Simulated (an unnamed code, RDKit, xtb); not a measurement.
**Which structure has the formula GeSiNH2F2?**

Only the formula GeSiNH2F2 is given (odd number of electrons). Aim: find the structure of lowest free energy at 298.15 K, then its properties.

The funnel: GFN2-xTB relaxations, single points with a density functional, relaxations at B3LYP/6-31G*, harmonic vibrations, and a last energy at a higher level. All values are calculated.

5 further runs of the same task are left out: 5 set aside as unsound or not needed.

## (1) Possible bonding patterns

All bonding patterns within simple valence rules are listed by program: one Lewis structure each, at most two rings and one unusual centre or charged pair. O–O, O–halogen and N–halogen bonds and N–N–N chains are not drawn. That gives 50 candidates.

c024 [F][GeH]([F])[N]=[SiH]; c041 F[Si-]1(F)=[Ge][NH2+]1; c058 [N]=[Si@H-](F)[GeH+][F]; c083 F[Si@@H]1[N][Ge@@H]1[F]; c128 [NH]=[GeH][Si](F)F; c166 [NH2][Ge]=[Si](F)F; c174 [NH2]/[Ge]([F])=[Si]/F; c220 [F][Ge]1([F])[NH][SiH]1; c229 N/[Si](F)=[Ge]\[F]; c320 F[Si-](F)[NH+]=[GeH]; c349 F[SiH-]/[NH+]=[Ge]/[F]; c350 F/[Si]=[N]/[GeH2][F]; c352 F[Si][NH][GeH][F]; c363 [F][Ge]([F])=[N][SiH2]; c374 F[Si]1(F)[NH][GeH]1; c383 F[SiH](F)[N]=[GeH]; c401 [N]=[Ge]([F])[SiH2]F; c427 [N]=[Ge@H-]([F])[SiH+]F; c431 [NH][Ge@H]([F])[Si]F; c441 F[SiH2]/[N]=[Ge]/[F]; c452 [NH][Ge]([F])([F])[SiH]; c453 F[SiH2]/[N]=[Ge]\[F]; c455 N=[Si](F)[GeH][F]; c475 [NH]=[Ge]([F])[SiH]F; c479 [N]=[Ge-]([F])([F])[SiH2+]; c484 [NH][Si@H](F)[Ge][F]; c509 F[Si]1[NH][Ge@@H]1[F]; c510 [F][Ge]([F])[NH][SiH]; c540 F[Si@@H]1[NH][Ge]1[F]; c551 N=[SiH][Ge]([F])[F]; c608 N/[Si](F)=[Ge]/[F]; c631 [NH][Si](F)(F)[GeH]; c636 F[SiH-]/[NH+]=[Ge]\[F]; c641 [F][Ge]1([F])[N][SiH2]1; c750 [N]=[Si-](F)(F)[GeH2+]; c792 F[Si-]1[NH2+][Ge]1[F]; c795 F[SiH]/[N]=[GeH]\[F]; c819 [N]=[GeH][SiH](F)F; c821 [NH]=[Ge][SiH](F)F; c880 N=[Si][GeH]([F])[F]; and 10 more.

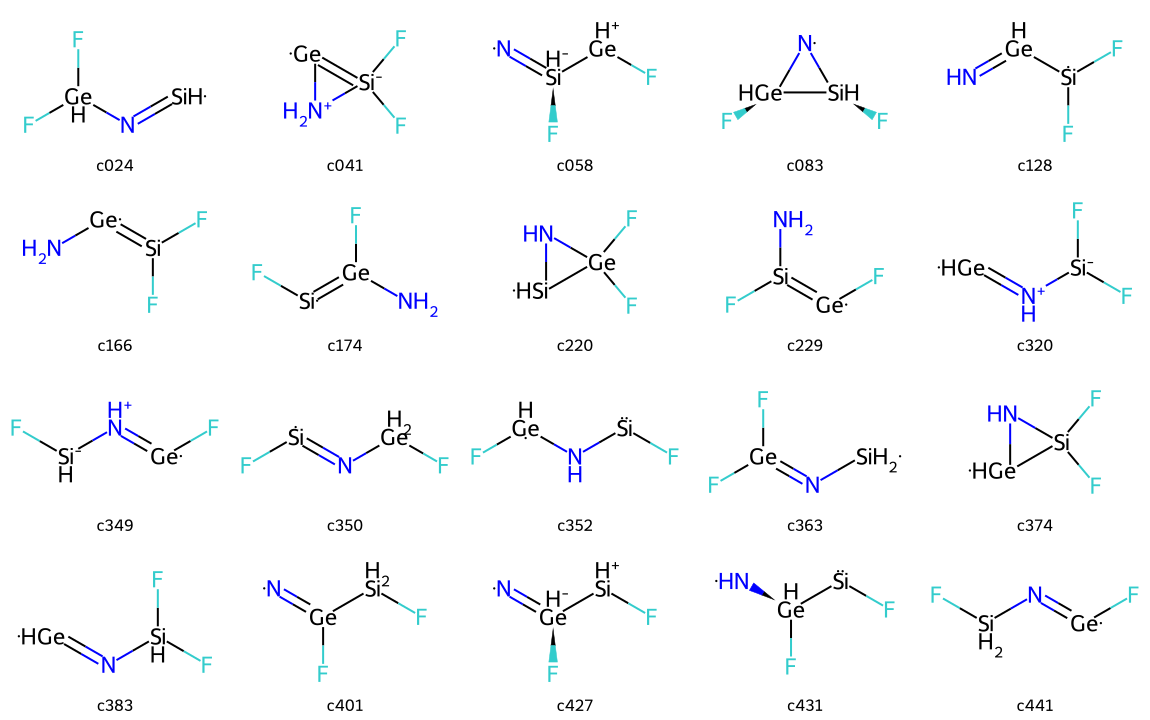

Structural formulas of the candidates (the first 20).

Candidates are built by distance geometry, with a force field where one applies, in up to four conformers (letters a to d). 14 starts with atoms placed at random are added, to find patterns that the rules miss.

## (2) First filter: tight binding

All 140 starts are relaxed the same way. One of them, c479b (enumerated, embedded by distance geometry and UFF), in full:

Input file start.xyz:

```xyz
7
c479b
F     -3.450624    -0.021265    -0.324779
F     -0.919124     0.004630    -0.748368
Ge    -2.377593    -0.915211    -1.050157
N     -2.741606    -1.291650    -2.786494
Si    -2.040569    -2.850756    -0.042193
H     -2.766716    -3.208850     0.622437
H     -0.817973    -3.886757    -0.777853
```

Launch:

```
$ xtb start.xyz --gfn 2 --opt --uhf 1
```

What it wrote, shortened:

```text
* xtb version 6.7.1
[...]
          :  # basis functions                  34          :
[...]
          :  # electrons                        29          :
[...]
          :  Hamiltonian                  GFN2-xTB          :
[...]
          :  net charge                          0          :
          :  unpaired electrons                  1          :
[...]
   *** convergence criteria satisfied after 22 iterations ***
[...]
   *** GEOMETRY OPTIMIZATION CONVERGED AFTER 50 ITERATIONS ***
[...]
   *** convergence criteria satisfied after 3 iterations ***
[...]
         ::                     SUMMARY                     ::
         :::::::::::::::::::::::::::::::::::::::::::::::::::::
         :: total energy             -17.153817346306 Eh    ::
         :: gradient norm              0.000294740573 Eh/a0 ::
         :: HOMO-LUMO gap              2.945346054713 eV    ::
         ::.................................................::
         :: SCC energy               -17.213531338064 Eh    ::
         :: -> isotropic ES            0.032223543195 Eh    ::
         :: -> anisotropic ES          0.004902833843 Eh    ::
         :: -> anisotropic XC         -0.007653802694 Eh    ::
         :: -> dispersion             -0.004741374189 Eh    ::
         :: repulsion energy           0.059713991758 Eh    ::
         :: add. restraining           0.000000000000 Eh    ::
         :: total charge               0.000000000050 e     ::
         :::::::::::::::::::::::::::::::::::::::::::::::::::::
[...]
        15        1.0000           -0.3869618             -10.5298 (HOMO)
        16                         -0.2787223              -7.5844 (LUMO)
[...]
          | TOTAL ENERGY              -17.153817346306 Eh   |
          | GRADIENT NORM               0.000294740573 Eh/α |
          | HOMO-LUMO GAP               2.945346054713 eV   |
           -------------------------------------------------
[...]
```

## (3) Distinct minima at GFN2-xTB

139 of the 140 relaxations converged; 69 ended on a minimum already found. 70 distinct structures remain, the lowest 22 here:

```
label             start             SMILES after     spin  energy (kcal/mol)           note
c510c             drawn        F[SiH][NH][Ge][F]  doublet                0.0  bonds changed
c540a             drawn        F[SiH][NH][Ge][F]  doublet                1.1  bonds changed
c349b             drawn    [F][SiH][NH][Ge][F] ‡  doublet                2.6               
c636a             drawn    [F][SiH][NH][Ge][F] ‡  doublet                4.3               
 c121  random and drawn        F[SiH][NH][Ge][F]  doublet                4.6               
c929b  drawn and random  [NH2][Si][Ge]([F])[F] ‡  doublet                6.2               
c929c             drawn  [NH2][Si][Ge]([F])[F] ‡  doublet                6.6               
c484a             drawn    F[Si@@H]1[NH][Ge]1[F]  doublet                7.5  bonds changed
c229a             drawn  [NH2][Si]([F])[Ge][F] ‡  doublet                7.7               
c910c             drawn  [F][Si]1[NH2][Ge]1[F] ‡  doublet                7.8  bonds changed
c608a             drawn  [NH2][Si]([F])[Ge][F] ‡  doublet               11.1               
c441b             drawn     F[SiH2]/[N]=[Ge]/[F]  doublet               11.6               
c792b             drawn  [F][Si]1[NH2][Ge]1[F] ‡  doublet               12.2               
c551b             drawn      N=[SiH][Ge]([F])[F]  doublet               12.7               
c383b  drawn and random       F[SiH](F)[N]=[GeH]  doublet               13.7               
 c254  random and drawn       F[SiH](F)[N]=[GeH]  doublet               14.1               
c484c             drawn      N=[SiH][Ge]([F])[F]  doublet               15.2  bonds changed
c166c             drawn  [NH2][Ge][Si]([F])[F] ‡  doublet               15.4               
c166b             drawn  [NH2][Ge][Si]([F])[F] ‡  doublet               15.4               
c551a             drawn      N=[SiH][Ge]([F])[F]  doublet               15.9               
c166a             drawn  [NH2][Ge][Si]([F])[F] ‡  doublet               18.2               
c924a             drawn         N[Si].[F][Ge][F]  doublet               19.6  loosely bound
```

‡ marks the bonded skeleton alone, with all bonds drawn single: no Lewis structure was assigned that passes a check against the bond lengths.

GFN2-xTB has no spin polarisation, so it can't rank spin states and is rough for open shells.

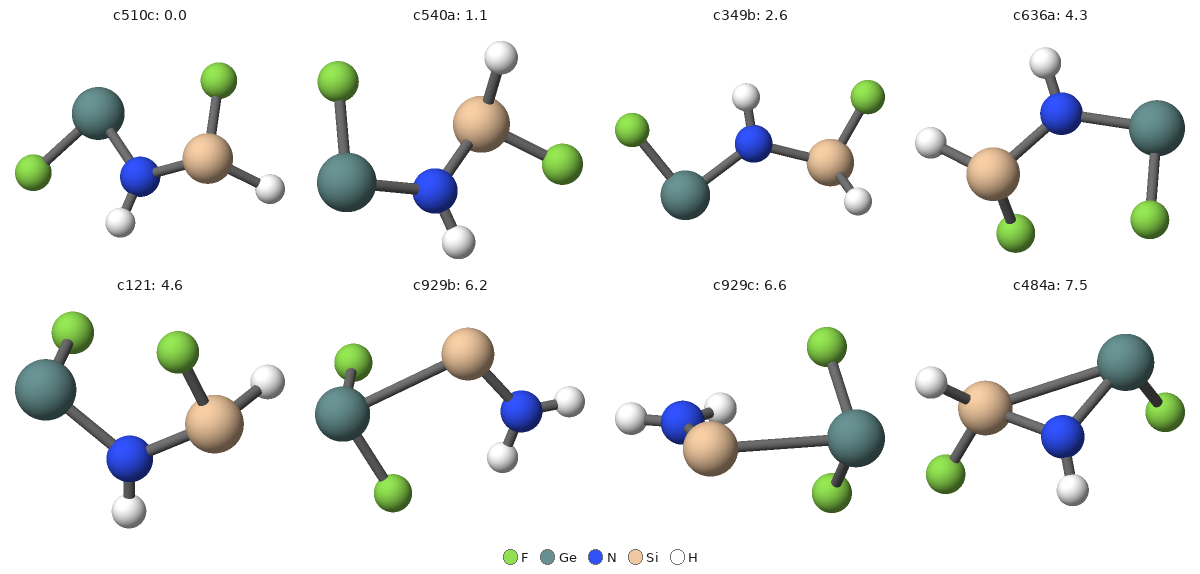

The 8 lowest minima that did not fall apart, with their GFN2-xTB energies in kcal/mol.

## (4) Single points on the low minima

A choice of the minima (the low ones first, few conformers of a pattern, up to a cap) and the lowest that fell apart get a single point at r2SCAN-D4/def2-SVP on the tight-binding geometry, and one at HF/STO-3G for comparison. Within 30 kcal/mol but not screened, among others: c121, c166c, c166b, c551a, c166a, c924a, c174a, c821b, c320a, c374a and 9 more. The first, c510c:

Input file input.yaml:

```yaml
crystal:
  periodic: [false, false, false]
  atoms:
    - {symbol: F, position_ang: [-1.824023, -2.991628, -2.414664]}
    - {symbol: F, position_ang: [-2.950452, 0.951501, -0.168609]}
    - {symbol: Ge, position_ang: [-2.768772, -0.305981, -1.496976]}
    - {symbol: "N", position_ang: [-2.030347, -1.531159, -0.319231]}
    - {symbol: Si, position_ang: [-1.428577, -3.057416, -0.830408]}
    - {symbol: H, position_ang: [-1.879133, -1.270936, 0.644574]}
    - {symbol: H, position_ang: [-2.196274, -4.207887, -0.366030]}
basis:
  gaussian:
    orbitals: def2-SVP
magnetization:
  spin_polarized: true
  initial_magnetization: 1
hamiltonian:
  xc: r2scan
  dispersion: d4
scf:
  lower_state_search: off
output:
  orbitals: {seedname: orbitals}
```

Launch:

```
$ dft run input.yaml --threads 2 --pin off --max-ram 4350MiB --events-out events.jsonl --progress --plain --runs-dir runs
```

What it wrote, shortened:

```text
Warning: RAYON_NUM_THREADS=2 ignored (pool sized by the plan → 2); use --threads N
Functional definition: r2SCAN
  name "r2SCAN"
[...]
1131 factors; their error is unknown
[...]
mean field -71335.29103124 eV, -2621.5235926012 hartree, gradient 1.1e-6 eV, S^2 0.752771; 0 other end points of the search recorded, 0 dependent functions left out
reference -71335.29104282 eV, -2621.5235930266 hartree; 37, 36 occupied and 65, 66 virtual orbitals, 1131 factors
Total energy: -71335.33362343 eV, -2621.5251578351 hartree
Checks for a lower state left out: stability, starts, cluster_reference, orbital_swaps, neighbouring_geometries, increment
```

It took 2.1 s on 2 threads of Intel Xeon 6975P-C (Granite Rapids), shared host.

Relative energies in kcal/mol, each column from its lowest structure that stays in one piece:

```
label                   SMILES     spin  GFN2-xTB  HF/STO-3G  r2SCAN-D4/def2-SVP
c383b       F[SiH](F)[N]=[GeH]  doublet      13.7        0.0                 0.0
 c254       F[SiH](F)[N]=[GeH]  doublet      14.1        1.0                 0.0
c540a        F[SiH][NH][Ge][F]  doublet       1.1        7.7                 0.6
c510c        F[SiH][NH][Ge][F]  doublet       0.0       11.7                 1.7
c636a    [F][SiH][NH][Ge][F] ‡  doublet       4.3        8.1                 2.3
c349b    [F][SiH][NH][Ge][F] ‡  doublet       2.6        9.2                 3.3
c910c  [F][Si]1[NH2][Ge]1[F] ‡  doublet       7.8       18.8                 5.5
c608a  [NH2][Si]([F])[Ge][F] ‡  doublet      11.1       37.0                 7.0
c792b  [F][Si]1[NH2][Ge]1[F] ‡  doublet      12.2       20.9                 7.4
c229a  [NH2][Si]([F])[Ge][F] ‡  doublet       7.7       41.1                 8.0
c484a    F[Si@@H]1[NH][Ge]1[F]  doublet       7.5       37.3                12.9
c441b     F[SiH2]/[N]=[Ge]/[F]  doublet      11.6        4.5                18.8
c929b  [NH2][Si][Ge]([F])[F] ‡  doublet       6.2       59.1                24.7
c929c  [NH2][Si][Ge]([F])[F] ‡  doublet       6.6       59.7                26.4
 c413   F[Si][N][Ge][F].[H][H]  doublet      39.5       77.0                51.1
c484c      N=[SiH][Ge]([F])[F]  doublet      15.2       92.0                53.6
c551b      N=[SiH][Ge]([F])[F]  doublet      12.7      111.5                64.8
```

‡ marks the bonded skeleton alone, with all bonds drawn single: no Lewis structure was assigned that passes a check against the bond lengths.

Measured from c383b, GFN2-xTB misplaces c551b by 66 kcal/mol against r2SCAN-D4/def2-SVP, so minima dropped on its energies alone could hide the lowest isomer.

## (5) Patterns that tight binding lost

Some ordinary bonding patterns rearranged or fell apart under GFN2-xTB. Their starts are relaxed at r2SCAN-D4/def2-SVP instead (label ending in r). The first, c220ar:

Input file input.yaml:

```yaml
crystal:
  periodic: [false, false, false]
  atoms:
    - {symbol: F, position_ang: [-3.995716, -1.931487, -1.761500]}
    - {symbol: F, position_ang: [-2.423838, 0.616603, -1.696559]}
    - {symbol: Ge, position_ang: [-2.459889, -1.103232, -1.453422]}
    - {symbol: "N", position_ang: [-2.019455, -1.479650, 0.344463]}
    - {symbol: Si, position_ang: [-0.645545, -2.259675, -0.543754]}
    - {symbol: H, position_ang: [-2.614061, -2.263448, 0.683636]}
    - {symbol: H, position_ang: [-0.895972, -3.693836, -0.685713]}
basis:
  gaussian:
    orbitals: def2-SVP
magnetization:
  spin_polarized: true
  initial_magnetization: 1
hamiltonian:
  xc: {name: r2SCAN}
  dispersion: d4
relax:
  f_tol: 0.01
output: {orbitals: {seedname: orbitals}}
```

Launch:

```
$ dft run input.yaml --threads 2 --pin off --max-ram 4350MiB --events-out events.jsonl --progress --plain --runs-dir runs
```

What it wrote, shortened:

```text
Warning: RAYON_NUM_THREADS=2 ignored (pool sized by the plan → 2); use --threads N
[...]
Functional definition: r2SCAN
  name "r2SCAN"
[...]
1131 factors; their error is unknown
[...]
mean field -71333.14294411 eV, -2621.4446518553 hartree, gradient 4.0e-5 eV, S^2 0.765348; 0 other end points of the search recorded, 0 dependent functions left out
[...]
reference -71333.14295469 eV, -2621.4446522441 hartree; 37, 36 occupied and 65, 66 virtual orbitals, 1131 factors
[...]
Atom 2 at    -2.445703    -1.154843    -1.494079 Å, force    -0.001120    -0.000139    -0.001332 eV/Å
Atom 3 at    -2.120727    -1.754069     0.238716 Å, force     0.005568    -0.004568    -0.000243 eV/Å
Atom 4 at    -0.690893    -2.356898    -0.579574 Å, force    -0.003040     0.002297     0.000911 eV/Å
Atom 5 at    -2.578594    -1.882571     1.140175 Å, force    -0.001647     0.001582    -0.000694 eV/Å
Atom 6 at    -0.607703    -3.863246    -0.739557 Å, force    -0.000799     0.000688     0.000404 eV/Å
Dipole moment:     0.401470    -0.415947     0.379216 e Å
```

Wall time 55 s (2 threads of Intel Xeon 6975P-C (Granite Rapids), shared host).

Energies at r2SCAN-D4/def2-SVP after that relaxation, from the lowest structure of the screen (which was not relaxed at this level):

```
 label                   SMILES     spin  energy (kcal/mol)
c220ar  [F][Ge]1([F])[NH][SiH]1  doublet               38.3
c374ar      F[Si]1(F)[NH][GeH]1  doublet               -2.0
c509ar    F[Si]1[NH][Ge@@H]1[F]  doublet               21.1
c083ar  F[Si@@H]1[N][Ge@@H]1[F]  doublet               37.9
c641ar  [F][Ge]1([F])[N][SiH2]1  doublet               57.9
```

## (6) Relaxing the best candidates

6 candidates are relaxed at B3LYP/6-31G* (chosen among the lowest in one piece). The first, c374ar:

Input file input.yaml:

```yaml
crystal:
  periodic: [false, false, false]
  atoms:
    - {symbol: F, position_ang: [-3.969862, -1.463026, -1.910802]}
    - {symbol: F, position_ang: [-2.813508, 0.572192, -0.941171]}
    - {symbol: Ge, position_ang: [-0.595951, -2.100133, -0.978529]}
    - {symbol: "N", position_ang: [-2.128319, -1.949465, 0.189642]}
    - {symbol: Si, position_ang: [-2.626418, -1.019785, -1.130981]}
    - {symbol: H, position_ang: [-2.494881, -2.469397, 0.983697]}
    - {symbol: H, position_ang: [-0.453034, -3.611298, -1.375980]}
basis:
  gaussian:
    orbitals: 6-31G_st_-spherical.json
hamiltonian:
  xc: {name: B3LYP}
magnetization:
  spin_polarized: true
  initial_magnetization: 1
relax:
  f_tol: 0.003
```

The basis set 6-31G* is read from a file made from the Basis Set Exchange's data (not shown).

Launch:

```
$ dft run input.yaml --threads 2 --pin off --max-ram 4350MiB --events-out events.jsonl --progress --plain --runs-dir runs
```

What it wrote, shortened:

```text
Warning: RAYON_NUM_THREADS=2 ignored (pool sized by the plan → 2); use --threads N
[...]
Functional definition: B3LYP
  name "B3LYP"
[...]
1008 factors; integrals over basis functions are off by at most 3.1e-4 eV
[...]
mean field -71347.44067408 eV, -2621.9700837403 hartree, gradient 1.5e-5 eV, S^2 0.754174; 0 other end points of the search recorded, 0 dependent functions left out
[...]
Atom 2 at    -0.548850    -2.075700    -0.988776 Å, force    -0.000698    -0.000478     0.000034 eV/Å
Atom 3 at    -2.098214    -1.899074     0.221821 Å, force     0.001518    -0.002097     0.001267 eV/Å
Atom 4 at    -2.630720    -1.006665    -1.113279 Å, force    -0.000327     0.001758    -0.001253 eV/Å
Atom 5 at    -2.518493    -2.523122     0.903480 Å, force    -0.000212     0.000111     0.000151 eV/Å
Atom 6 at    -0.507474    -3.622369    -1.349813 Å, force    -0.000020     0.000712     0.000282 eV/Å
Dipole moment:     0.134879    -0.343339     0.137801 e Å
```

Run time: 34 s. Hardware: 2 threads of Intel Xeon 6975P-C (Granite Rapids), shared host.

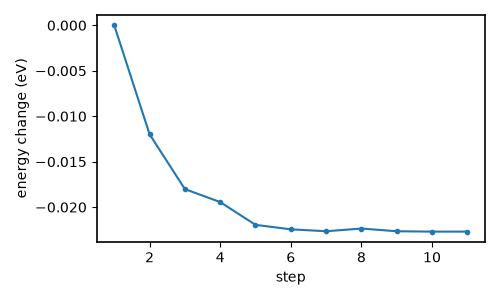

Energy along the run, all evaluated steps.

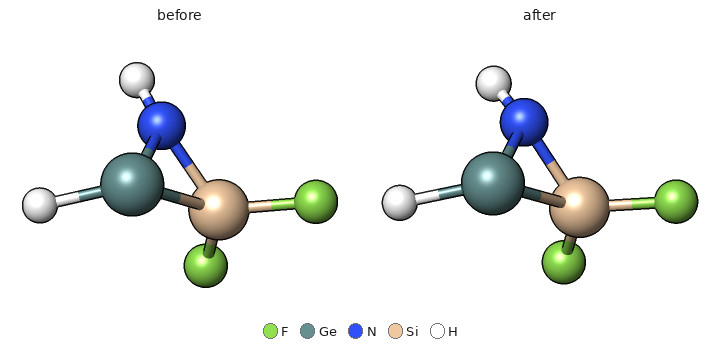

Before and after, at one scale.

After the run. Bond lengths: Ge3–N4 1.974 Å, F1–Si5 1.606 Å, F2–Si5 1.603 Å, Ge3–Si5 2.344 Å, N4–Si5 1.692 Å, N4–H6 1.015 Å, Ge3–H7 1.589 Å. Some angles: Ge3–N4–Si5 79.1°, N4–Ge3–Si5 45.1°, F1–Si5–F2 104.2°, F1–Si5–Ge3 128.4°, F1–Si5–N4 118.4°, F2–Si5–Ge3 123.4°, F2–Si5–N4 118.9°, Ge3–Si5–N4 55.8°, Ge3–N4–H6 133.0°, Si5–N4–H6 136.4°.

## (7) The relaxed candidates

```
 label     spin  r2SCAN-D4/def2-SVP (kcal/mol)  B3LYP/6-31G*, relaxed (kcal/mol)  time                   note
 c383b  doublet                            0.0                               0.0  34 s                       
  c254  doublet                            0.0                               0.0  79 s  same minimum as c383b
 c540a  doublet                            0.6                               4.1  40 s                       
 c510c  doublet                            1.7                               4.2  35 s                       
c374ar  doublet                           -2.0                               5.0  34 s                       
 c636a  doublet                            2.3                               5.1  39 s
```

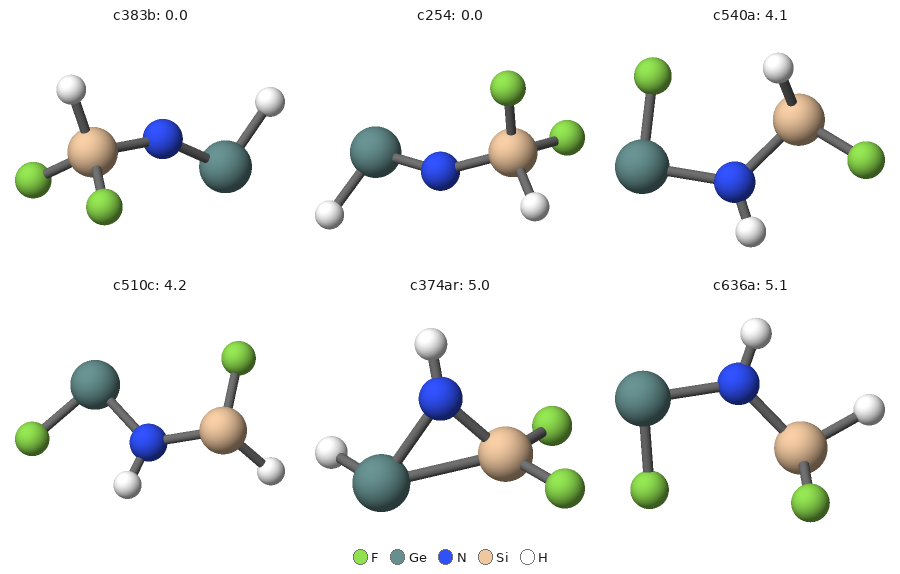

The relaxed structures, with energies at B3LYP/6-31G* in kcal/mol.

## (8) Vibrations and thermal terms

The lowest few in one piece go on as finalists (c636a drops out). Harmonic vibrations at B3LYP/6-31G* test each finalist and give the zero-point energy and the thermal terms. The first, c383b:

Input file input.yaml:

```yaml
crystal:
  periodic: [false, false, false]
  atoms:
    - symbol: F
      position_ang: [-3.749636, 0.017328, -1.376553]
    - symbol: F
      position_ang: [-3.206483, -2.327037, -0.503236]
    - symbol: Ge
      position_ang: [-1.934018, -2.049012, -4.304690]
    - symbol: "N"
      position_ang: [-1.839605, -1.429300, -2.695706]
    - symbol: Si
      position_ang: [-2.552417, -1.037100, -1.199479]
    - symbol: H
      position_ang: [-1.539091, -0.465852, -0.296128]
    - symbol: H
      position_ang: [-0.434757, -1.915480, -4.873365]
basis:
  gaussian:
    orbitals: 6-31G_st_-spherical.json
magnetization:
  spin_polarized: true
  initial_magnetization: 1
hamiltonian:
  xc: {name: B3LYP}
scf:
  lower_state_search: off
phonons: {}
```

The basis set 6-31G* is read from a file made from the Basis Set Exchange's data (not shown).

Launch:

```
$ dft run input.yaml --threads 2 --pin off --max-ram 4350MiB --events-out events.jsonl --progress --plain --runs-dir runs
```

What it wrote, shortened:

```text
Warning: RAYON_NUM_THREADS=2 ignored (pool sized by the plan → 2); use --threads N
Functional definition: B3LYP
  name "B3LYP"
[...]
1014 factors; integrals over basis functions are off by at most 4.0e-4 eV
[...]
mean field -71347.68040363 eV, -2621.9788936388 hartree, gradient 8.9e-6 eV, S^2 0.759095; 0 other end points of the search recorded, 0 dependent functions left out
[...]
Atom 5 at    -1.539091    -0.465852    -0.296128 Å, force     0.000056    -0.000029    -0.000016 eV/Å
Atom 6 at    -0.434757    -1.915480    -4.873365 Å, force    -0.000212    -0.000001     0.000107 eV/Å
Dipole moment:     0.309947    -0.111526    -0.493037 e Å
Vibrations: 18.92 65.68 133.84 294.27 311.08 392.98 454.89 568.13 845.32 853.29 900.03 985.56 1143.27 1769.55 2341.48 cm⁻¹, zero-point energy 0.686765 eV
Checks for a lower state left out: stability, starts, cluster_reference, orbital_swaps, neighbouring_geometries, increment
```

It took 89 s on 2 threads of Intel Xeon 6975P-C (Granite Rapids), shared host.

## (9) Thermal terms of the finalists

At 298.15 K and 1 atm, ideal gas, rigid rotor and harmonic oscillator:

```
 label               SMILES     spin  point group  lowest mode (cm⁻¹)  zero-point (kcal/mol)  G − E (kcal/mol)
 c383b   F[SiH](F)[N]=[GeH]  doublet           Cs                  19                   15.8              -6.1
 c540a    F[SiH][NH][Ge][F]  doublet           C1                  48                   18.0              -3.5
 c510c    F[SiH][NH][Ge][F]  doublet           C1                  52                   17.9              -3.7
c374ar  F[Si]1(F)[NH][GeH]1  doublet           C1                 128                   17.6              -2.9
```

Chiral structures get −RT ln 2 for their mirror image.

[end of part 1 of 2]
